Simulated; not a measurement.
**Cl2GaH···NH3: density, localisation and related maps**

Input

```
crystal:
  periodic: [false, false, false]
  atoms:
    - { symbol: Ga, position_ang: [0.0, 0.0, 0.0] }
    - { symbol: H, position_ang: [0.0, 0.0, 1.92] }
    - { symbol: Cl, position_ang: [1.9398, 0.0, -1.12] }
    - { symbol: Cl, position_ang: [-1.9398, 0.0, -1.12] }
    - { symbol: "N", position_ang: [0.0932, -2.1142, 0.7032] }
    - { symbol: H, position_ang: [-0.4251, -2.8722, 0.1737] }
    - { symbol: H, position_ang: [0.6559, -2.3611, 1.5669] }
    - { symbol: H, position_ang: [0.0454, -1.0306, 1.8459] }
basis:
  gaussian: { orbitals: def2-SVP }
hamiltonian:
  xc: r2scan
relax:
  f_tol: 0.15
  max_steps: 25
  restrain:
    - { distance: [0, 4], at: 3.13, k: 30.0 }
    - { distance: [7, 1], at: 1.86, k: 30.0 }
    - { distance: [0, 1], at: 1.57, k: 30.0 }
    - { distance: [7, 4], at: 1.06, k: 30.0 }
output:
  orbitals: {}
```

Run with:

```sh
dft run input.yaml --threads 4 --pin off --max-ram 5120MiB --backend cpu --events-out ev --progress --plain --runs-dir out
```

The fields are those of the run's last geometry, not of the input's.

Not at a stationary point (largest force 1.0 eV/Å).

Theory: RKS r2SCAN/def2-SVP.

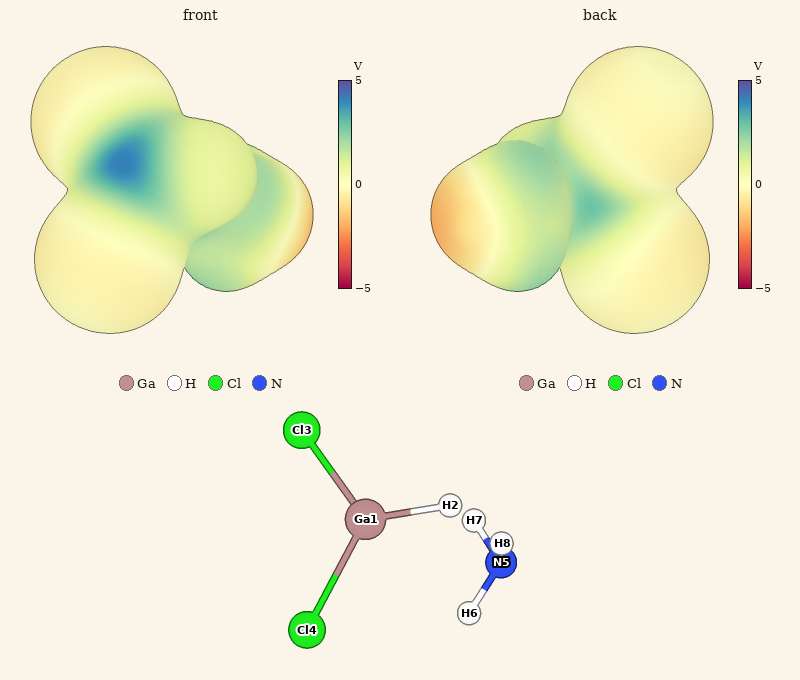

Figure 1. The molecular electrostatic potential painted on the density surface at 0.004 e/bohr³, seen from the front and from behind; the colour scale runs from red (negative) to blue (positive). The bare structure is drawn below in the same view.

> Where is the surface potential most negative and most positive?

The most negative region (about −1.8 V) lies over N5, the most positive (about +3.9 V) over Ga1. N5 is a likely acceptor of a hydrogen bond.

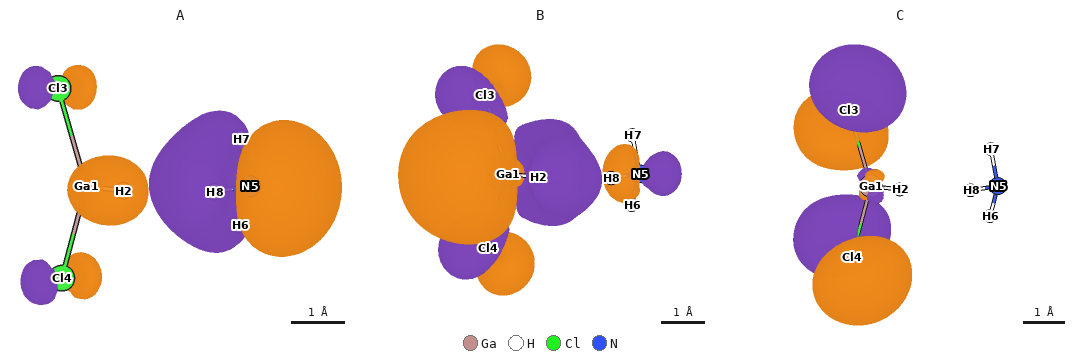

Figure 2. Three frontier orbitals at ±0.08 Å⁻³ᐟ² (orange and purple are the two phases), in no order.

> Order the three orbitals by energy and name them.

C is the HOMO−1 (−8.04 eV). It lies mainly on Cl4 (about 50 %) and Cl3 (about 45 %); largely a combination of lone pairs on Cl4 and Cl3. A is the HOMO (−6.82 eV). It lies mainly on N5 (about 75 %); largely a lone pair of N5. B is the LUMO (−1.97 eV). It lies mainly on Ga1 (about 65 %), Cl3 (about 10 %), Cl4 (about 10 %) and H2 (about 5 %).

> What is the HOMO–LUMO gap?

4.85 eV between the orbital energies.

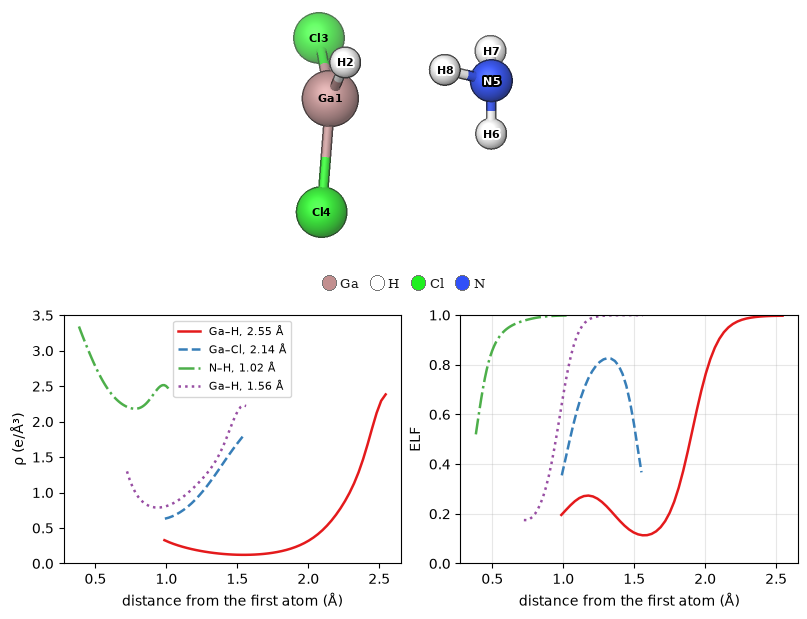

Figure 3. Electron density and ELF along straight lines between neighbouring atoms. The curves leave out the atomic cores. The structure is drawn too.

> Compare the contacts.

Ga1···H8 (2.55 Å): the density falls to about 0.12 e/Å³ on the way; the ELF dips to about 0.10 between them.
Ga–Cl (2.14 Å): ρ at the midpoint is about 0.69 e/Å³; the ELF peaks at about 0.85 in the valence shell of Cl, 0.8 Å from its nucleus, and is about 0.55 at the midpoint.
N–H (1.02 Å): ρ is about 2.7 e/Å³ halfway; the ELF climbs to about 1 towards the hydrogen, as it does in any bond to H (a covalent bond by its length).
Ga–H (1.56 Å): the density is about 1 e/Å³ at the midpoint; the ELF climbs to about 1 towards the hydrogen.

The r2SCAN/def2-SVP relaxation behind this (8 atoms in its input) needed 24 s (wall time) on 4 threads of Arm Neoverse V2, with a peak memory of 0.18 GiB. The host was shared, so the time is rough. The program was a development build.
